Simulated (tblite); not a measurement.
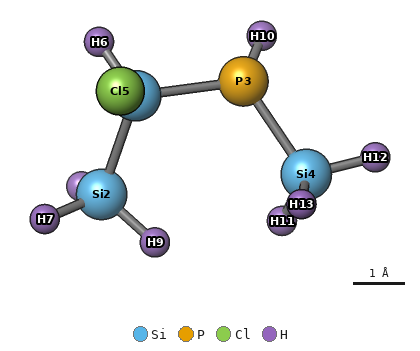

**Figure 1.** The structure as given in the input (ball-and-stick view, seen at a tilt; atoms are numbered from 1 in the order of the input).

## Si$_{3}$PH$_{8}$Cl: geometry relaxation (part 1 of 2)

System: Si$_{3}$PH$_{8}$Cl, SMILES [SiH3]P[SiH]([SiH3])Cl.
Method: GFN2-xTB geometry optimisation, gas phase (tblite 0.8.0).

## The input
```
{"job": {"kind": "relax", "xc": "GFN2-xTB", "basis": "xTB"}, "charge": 0, "multiplicity": 1}
Si    -2.211965    -0.658594    -1.915726
Si    -0.731416    -0.763532    -3.541934
P     -1.530053     0.738887    -0.394651
Si     0.646863     0.781403    -0.051095
Cl    -2.504378    -2.562716    -1.038144
H     -3.452860    -0.180837    -2.425043
H     -0.811255    -2.045320    -4.187371
H     -0.996357     0.263956    -4.500020
H      0.566060    -0.619954    -3.008177
H     -2.141692     1.963707    -0.300594
H      1.295909     1.168419    -1.251758
H      0.943467     1.708322     0.982579
H      1.082045    -0.506552     0.328988
```

The first line tells a small driver script what to run in tblite; the rest is the geometry in Å.

Launch command:
```bash
OMP_NUM_THREADS=1 python <driver script> task.json out
```

## What the program printed
```
step      E/eV     max force
  0    -444.67034    1.857
  1    -444.86153    1.453
  2    -445.06532    1.415
  3    -445.14547    1.276
  4    -445.28070    1.372
  5    -445.34658    0.906
  6    -445.43516    0.578
  7    -445.46660    0.580
  8    -445.50282    0.559
  9    -445.52869    0.423
 10    -445.54211    0.254
 11    -445.54882    0.265
 12    -445.55714    0.343
 13    -445.56791    0.377
 14    -445.58201    0.406
 15    -445.59571    0.398
 16    -445.60385    0.224
 17    -445.60691    0.125
 18    -445.60835    0.133
 19    -445.60977    0.104
 20    -445.61213    0.109
 21    -445.61381    0.108
 22    -445.61530    0.085
 23    -445.61634    0.068
 24    -445.61720    0.055
 25    -445.61774    0.045
 26    -445.61805    0.040
 27    -445.61828    0.042
 28    -445.61864    0.058
 29    -445.61924    0.071
 30    -445.61997    0.067
 31    -445.62047    0.041
 32    -445.62069    0.031
 33    -445.62085    0.032
 34    -445.62110    0.046
 35    -445.62156    0.061
 36    -445.62233    0.095
 37    -445.62331    0.112
 38    -445.62422    0.090
 39    -445.62494    0.064
 40    -445.62560    0.074
 41    -445.62642    0.097
 42    -445.62759    0.136
 43    -445.62912    0.153
 44    -445.63069    0.132
 45    -445.63205    0.093
 46    -445.63290    0.063
 47    -445.63336    0.070
 48    -445.63394    0.088
 49    -445.63488    0.102
 50    -445.63623    0.118
 51    -445.63763    0.107
 52    -445.63851    0.076
 53    -445.63900    0.057
 54    -445.63929    0.078
 55    -445.63980    0.070
 56    -445.64048    0.044
 57    -445.64101    0.041
 58    -445.64159    0.048
 59    -445.64243    0.055
 60    -445.64306    0.064
 61    -445.64380    0.060
 62    -445.64421    0.041
 63    -445.64445    0.040
 64    -445.64469    0.046
 65    -445.64501    0.058
 66    -445.64543    0.059
 67    -445.64576    0.050
 68    -445.64591    0.019
 69    -445.64595    0.015
 70    -445.64598    0.015
 71    -445.64604    0.023
 72    -445.64615    0.033
 73    -445.64632    0.039
 74    -445.64651    0.031
 75    -445.64661    0.021
 76    -445.64666    0.015
 77    -445.64670    0.015
 78    -445.64676    0.022
 79    -445.64688    0.034
 80    -445.64707    0.041
 81    -445.64726    0.034
 82    -445.64738    0.022
 83    -445.64744    0.019
 84    -445.64749    0.022
 85    -445.64757    0.023
 86    -445.64768    0.028
 87    -445.64778    0.029
 88    -445.64784    0.023
 89    -445.64790    0.021
 90    -445.64798    0.034
 91    -445.64809    0.042
 92    -445.64822    0.036
 93    -445.64830    0.025
 94    -445.64834    0.015
 95    -445.64838    0.017
 96    -445.64843    0.021
 97    -445.64850    0.026
 98    -445.64857    0.022
 99    -445.64862    0.016
100    -445.64866    0.014
101    -445.64871    0.017
102    -445.64879    0.024
103    -445.64889    0.034
104    -445.64901    0.036
105    -445.64914    0.038
106    -445.64927    0.035
107    -445.64941    0.027
108    -445.64954    0.044
109    -445.64966    0.055
110    -445.64979    0.052
111    -445.64994    0.037
112    -445.65011    0.035
113    -445.65025    0.037
114    -445.65040    0.058
115    -445.65057    0.069
116    -445.65081    0.070
117    -445.65105    0.055
118    -445.65123    0.032
119    -445.65129    0.033
120    -445.65139    0.028
121    -445.65144    0.020
122    -445.65152    0.018
123    -445.65158    0.024
124    -445.65170    0.037
125    -445.65183    0.041
126    -445.65196    0.034
127    -445.65203    0.018
128    -445.65210    0.024
129    -445.65218    0.032
130    -445.65233    0.042
131    -445.65255    0.044
132    -445.65275    0.043
133    -445.65291    0.035
134    -445.65303    0.041
135    -445.65317    0.038
136    -445.65332    0.030
137    -445.65355    0.034
138    -445.65375    0.040
139    -445.65392    0.046
140    -445.65403    0.049
141    -445.65421    0.044
142    -445.65437    0.030
143    -445.65453    0.020
144    -445.65458    0.015
145    -445.65462    0.011
146    -445.65465    0.014
147    -445.65468    0.016
148    -445.65471    0.019
149    -445.65474    0.015
150    -445.65475    0.008
151    -445.65476    0.005
```

## Trajectory as extended XYZ (Å, eV, eV/Å), 27 frames, from step=0 to step=151
```
13
Properties=species:S:1:pos:R:3:forces:R:3 step=0 energy=-444.67034
Si   -2.2120   -0.6586   -1.9157   -0.9430  -1.0260   1.2280
Si   -0.7314   -0.7635   -3.5419    0.3490  -0.5770  -1.0980
P    -1.5301    0.7389   -0.3947   -0.1960   0.0500   1.5650
Si    0.6469    0.7814   -0.0511   -0.7480   0.4650  -0.2710
Cl   -2.5044   -2.5627   -1.0381    0.0910   1.0170  -0.3210
H    -3.4529   -0.1808   -2.4250   -0.8910   0.2320   0.0010
H    -0.8113   -2.0453   -4.1874    0.0660  -0.4290  -0.3970
H    -0.9964    0.2640   -4.5000   -0.0180   0.5020  -0.5440
H     0.5661   -0.6200   -3.0082    1.2390   0.1540   0.2690
H    -2.1417    1.9637   -0.3006    0.2600  -0.2360  -0.4650
H     1.2959    1.1684   -1.2518    0.5930   0.3230  -0.8630
H     0.9435    1.7083    0.9826    0.0340   0.6260   0.6400
H     1.0820   -0.5066    0.3290    0.1640  -1.1020   0.2580
13
Properties=species:S:1:pos:R:3:forces:R:3 step=6 energy=-445.43516
Si   -2.2558   -0.6209   -1.8823    0.2170   0.0260   0.3870
Si   -0.6851   -0.7944   -3.5954   -0.1150  -0.0960  -0.0400
P    -1.6317    0.6333   -0.0711    0.1250   0.0440  -0.1010
Si    0.6419    0.8115   -0.0702   -0.5270   0.0370  -0.0040
Cl   -2.5207   -2.4817   -1.0277   -0.0050   0.3750  -0.1730
H    -3.5703   -0.1682   -2.3660    0.0170  -0.0170   0.1960
H    -0.7813   -2.1073   -4.2735    0.1060   0.3440   0.0830
H    -0.9690    0.2880   -4.5595    0.1640  -0.2010   0.0480
H     0.6698   -0.6152   -3.0393   -0.1090  -0.0700  -0.2270
H    -2.0648    1.9169   -0.4400    0.3300  -0.4350  -0.1890
H     1.3472    1.2061   -1.3132   -0.2280  -0.0120   0.2450
H     0.9257    1.7606    1.0160   -0.0010  -0.0590  -0.1660
H     1.0484   -0.5417    0.3194    0.0270   0.0640  -0.0600
13
Properties=species:S:1:pos:R:3:forces:R:3 step=12 energy=-445.55714
Si   -2.2300   -0.5892   -1.8332    0.1510   0.0750  -0.1280
Si   -0.7010   -0.7905   -3.5817    0.0710  -0.0010  -0.0980
P    -1.6498    0.6043   -0.0171   -0.0410   0.0410  -0.0060
Si    0.5724    0.8054   -0.0598    0.1230  -0.0510   0.1120
Cl   -2.5302   -2.4203   -1.0450   -0.0540  -0.3180   0.1170
H    -3.5609   -0.1647   -2.2866   -0.0140   0.1210   0.0990
H    -0.7585   -2.0768   -4.2880   -0.0430   0.0960   0.0800
H    -0.9296    0.2612   -4.5778    0.0100  -0.0090  -0.0080
H     0.6769   -0.6330   -3.0991   -0.0050  -0.0270  -0.0430
H    -1.9754    1.8387   -0.5279    0.0490   0.0830  -0.1140
H     1.2839    1.2164   -1.2783   -0.2130   0.0280  -0.0350
H     0.9132    1.7655    0.9903   -0.0630   0.0120   0.0100
H     1.0433   -0.5298    0.3011    0.0280  -0.0490   0.0130
13
Properties=species:S:1:pos:R:3:forces:R:3 step=18 energy=-445.60835
Si   -2.1937   -0.6129   -1.8167   -0.0330   0.0130   0.0320
Si   -0.6853   -0.7701   -3.5972    0.0020   0.0010   0.0490
P    -1.6650    0.6204   -0.0117   -0.0220   0.0540  -0.0330
Si    0.5591    0.7759   -0.0105    0.0150  -0.0020   0.0090
Cl   -2.5439   -2.4635   -1.0382    0.0400   0.0200  -0.0420
H    -3.5288   -0.1077   -2.1832    0.0480  -0.0210  -0.0150
H    -0.7738   -2.0553   -4.2784   -0.0620  -0.1060  -0.0530
H    -0.9060    0.2632   -4.6109   -0.0220   0.0430   0.0250
H     0.7048   -0.6526   -3.1478    0.0370   0.0330   0.0060
H    -1.8949    1.8322   -0.6319    0.0310  -0.0300  -0.0170
H     1.1336    1.2358   -1.2797   -0.0390  -0.0280  -0.0330
H     0.8818    1.7846    0.9994    0.0080  -0.0830   0.0520
H     1.0665   -0.5628    0.3040   -0.0020   0.1070   0.0190
13
Properties=species:S:1:pos:R:3:forces:R:3 step=24 energy=-445.61720
Si   -2.1813   -0.6114   -1.8097   -0.0120  -0.0410  -0.0090
Si   -0.6812   -0.7810   -3.5964    0.0080   0.0160  -0.0090
P    -1.6724    0.6373   -0.0150    0.0040   0.0190   0.0300
Si    0.5516    0.7813   -0.0047   -0.0420  -0.0110   0.0050
Cl   -2.5280   -2.4715   -1.0519    0.0330   0.0330  -0.0120
H    -3.5125   -0.1023   -2.1746   -0.0020  -0.0200  -0.0340
H    -0.8038   -2.0682   -4.2831   -0.0050   0.0270   0.0130
H    -0.9106    0.2717   -4.5929   -0.0140  -0.0180   0.0340
H     0.7152   -0.6455   -3.1597   -0.0280  -0.0340  -0.0260
H    -1.8679    1.8337   -0.6702   -0.0090   0.0210  -0.0260
H     1.0850    1.2281   -1.2937    0.0210   0.0250  -0.0140
H     0.8821    1.7551    1.0306    0.0250   0.0300   0.0380
H     1.0781   -0.5400    0.3184    0.0200  -0.0480   0.0100
13
Properties=species:S:1:pos:R:3:forces:R:3 step=30 energy=-445.61997
Si   -2.1813   -0.6105   -1.8066    0.0520   0.0430  -0.0020
Si   -0.6840   -0.7800   -3.5928   -0.0390  -0.0350   0.0050
P    -1.6787    0.6545   -0.0143   -0.0130  -0.0310  -0.0330
Si    0.5489    0.7798    0.0044    0.0320   0.0340  -0.0110
Cl   -2.5041   -2.4701   -1.0555    0.0020  -0.0400   0.0390
H    -3.5099   -0.1166   -2.1987   -0.0170  -0.0080   0.0020
H    -0.8177   -2.0641   -4.2821   -0.0140   0.0180  -0.0010
H    -0.9256    0.2761   -4.5768   -0.0050   0.0300  -0.0230
H     0.7145   -0.6638   -3.1731    0.0410  -0.0070   0.0030
H    -1.8673    1.8414   -0.6898    0.0100   0.0220  -0.0100
H     1.0828    1.2353   -1.2873   -0.0090  -0.0110   0.0630
H     0.8935    1.7487    1.0463   -0.0100  -0.0240  -0.0220
H     1.0834   -0.5435    0.3233   -0.0290   0.0100  -0.0120
13
Properties=species:S:1:pos:R:3:forces:R:3 step=36 energy=-445.62233
Si   -2.1704   -0.6125   -1.8067   -0.0530  -0.0350  -0.0050
Si   -0.6854   -0.7801   -3.5972    0.0420   0.0320  -0.0160
P    -1.6835    0.6664   -0.0274   -0.0200   0.0920   0.0090
Si    0.5435    0.7829    0.0146   -0.0040  -0.0300   0.0220
Cl   -2.4787   -2.4743   -1.0363    0.0190   0.0440   0.0040
H    -3.5071   -0.1368   -2.2063    0.0290  -0.0250   0.0260
H    -0.8435   -2.0579   -4.2886   -0.0070  -0.0100  -0.0310
H    -0.9357    0.2896   -4.5703    0.0270  -0.0250   0.0200
H     0.7231   -0.6839   -3.1889   -0.0470   0.0010  -0.0260
H    -1.8557    1.8564   -0.7108    0.0070  -0.0630   0.0180
H     1.0839    1.2438   -1.2646    0.0370   0.0240  -0.0550
H     0.8967    1.7402    1.0599   -0.0150   0.0100   0.0300
H     1.0672   -0.5465    0.3198   -0.0160  -0.0140   0.0030
13
Properties=species:S:1:pos:R:3:forces:R:3 step=42 energy=-445.62759
Si   -2.1437   -0.6195   -1.7984    0.0080   0.0090   0.0480
Si   -0.6864   -0.7824   -3.6154   -0.0440  -0.0040   0.0120
P    -1.7081    0.7243   -0.0477    0.1030  -0.0650  -0.0010
Si    0.5247    0.7893    0.0442   -0.0150  -0.0080  -0.0230
Cl   -2.3918   -2.4615   -0.9701    0.0250  -0.0160   0.0170
H    -3.4970   -0.2085   -2.2010   -0.0290   0.0090   0.0040
H    -0.9212   -2.0350   -4.3331    0.0160   0.0040  -0.0240
H    -0.9386    0.3192   -4.5481    0.0280   0.0080  -0.0160
H     0.7346   -0.7400   -3.2571   -0.0050   0.0030   0.0100
H    -1.8095    1.8757   -0.7903   -0.0580   0.1070  -0.0610
H     1.0978    1.2774   -1.2167   -0.0040  -0.0230   0.0140
H     0.8886    1.7127    1.1187   -0.0300  -0.0250   0.0090
H     1.0047   -0.5646    0.3122    0.0050   0.0000   0.0110
13
Properties=species:S:1:pos:R:3:forces:R:3 step=48 energy=-445.63394
Si   -2.1222   -0.6311   -1.7823    0.0190   0.0290  -0.0230
Si   -0.7057   -0.7875   -3.6337   -0.0160  -0.0110  -0.0040
P    -1.7039    0.7908   -0.0929   -0.0730   0.0270  -0.0410
Si    0.5198    0.7939    0.0626   -0.0060   0.0130  -0.0150
Cl   -2.2793   -2.4483   -0.8803    0.0280  -0.0070   0.0140
H    -3.4937   -0.2937   -2.1928   -0.0310   0.0140   0.0360
H    -0.9961   -2.0029   -4.3967    0.0190   0.0170   0.0040
H    -0.9229    0.3518   -4.5279   -0.0070   0.0260  -0.0210
H     0.7260   -0.7961   -3.3184   -0.0020  -0.0180   0.0400
H    -1.8006    1.9279   -0.8711    0.0120  -0.0510  -0.0010
H     1.1426    1.3018   -1.1643    0.0180  -0.0260   0.0050
H     0.8595    1.6667    1.1858    0.0020  -0.0130   0.0000
H     0.9309   -0.5862    0.3091    0.0380  -0.0020   0.0060
13
Properties=species:S:1:pos:R:3:forces:R:3 step=54 energy=-445.63929
Si   -2.0986   -0.6356   -1.7732   -0.0590  -0.0360  -0.0360
Si   -0.7270   -0.7831   -3.6617    0.0330   0.0220  -0.0100
P    -1.7329    0.8683   -0.1523    0.0680   0.0260   0.0100
Si    0.4880    0.7948    0.0853    0.0220  -0.0340   0.0260
Cl   -2.1277   -2.4194   -0.7819    0.0240   0.0420  -0.0410
H    -3.5026   -0.3751   -2.1344   -0.0040  -0.0300   0.0030
H    -1.0672   -1.9563   -4.4684   -0.0120   0.0080   0.0070
H    -0.9037    0.3979   -4.5165    0.0000  -0.0260   0.0370
H     0.7081   -0.8757   -3.3640   -0.0410   0.0120   0.0340
H    -1.7650    1.9577   -0.9995    0.0190  -0.0180  -0.0040
H     1.1812    1.3086   -1.1005   -0.0130   0.0000   0.0000
H     0.8226    1.6030    1.2575   -0.0170   0.0220  -0.0170
H     0.8791   -0.5979    0.3067   -0.0200   0.0110  -0.0090
13
Properties=species:S:1:pos:R:3:forces:R:3 step=60 energy=-445.64306
Si   -2.1144   -0.6313   -1.7870   -0.0290   0.0000   0.0570
Si   -0.7365   -0.7762   -3.6666   -0.0010  -0.0320  -0.0240
P    -1.7238    0.8851   -0.1787   -0.0090   0.0000  -0.0470
Si    0.4926    0.7869    0.0906   -0.0140   0.0040  -0.0010
Cl   -2.0617   -2.3987   -0.7708   -0.0040  -0.0110  -0.0280
H    -3.5350   -0.4087   -2.1069    0.0250  -0.0260  -0.0010
H    -1.0812   -1.9394   -4.4900    0.0070   0.0410   0.0310
H    -0.8956    0.4139   -4.5088    0.0190  -0.0030   0.0140
H     0.6879   -0.8919   -3.3292   -0.0320   0.0190  -0.0010
H    -1.7492    1.9605   -1.0436    0.0490  -0.0030   0.0210
H     1.2003    1.2982   -1.0870    0.0040   0.0100   0.0000
H     0.8011    1.5985    1.2689    0.0020  -0.0050  -0.0320
H     0.8700   -0.6097    0.3063   -0.0160   0.0090   0.0100
13
Properties=species:S:1:pos:R:3:forces:R:3 step=66 energy=-445.64543
Si   -2.1130   -0.6381   -1.7784    0.0460  -0.0190  -0.0320
Si   -0.7529   -0.7725   -3.6740   -0.0270   0.0100   0.0480
P    -1.7287    0.9274   -0.2213   -0.0060   0.0190   0.0280
Si    0.4771    0.7837    0.1025    0.0200   0.0260  -0.0280
Cl   -1.9753   -2.3888   -0.7435   -0.0150  -0.0200   0.0020
H    -3.5423   -0.4777   -2.0783   -0.0310  -0.0060   0.0000
H    -1.1294   -1.9057   -4.5181   -0.0020  -0.0130  -0.0080
H    -0.8786    0.4389   -4.4864    0.0000   0.0320  -0.0150
H     0.6659   -0.9219   -3.3386    0.0190  -0.0020   0.0040
H    -1.6876    1.9758   -1.1159    0.0040  -0.0010  -0.0120
H     1.2132    1.3081   -1.0534   -0.0020  -0.0180   0.0150
H     0.7783    1.5778    1.2932   -0.0060   0.0010  -0.0080
H     0.8276   -0.6197    0.3094   -0.0010  -0.0090   0.0080
```

Run time: the GFN2-xTB geometry optimisation behind this (13 atoms in its input) took 2.9 s of wall time on one thread of Arm Neoverse V1. The host was shared, so the time is rough.
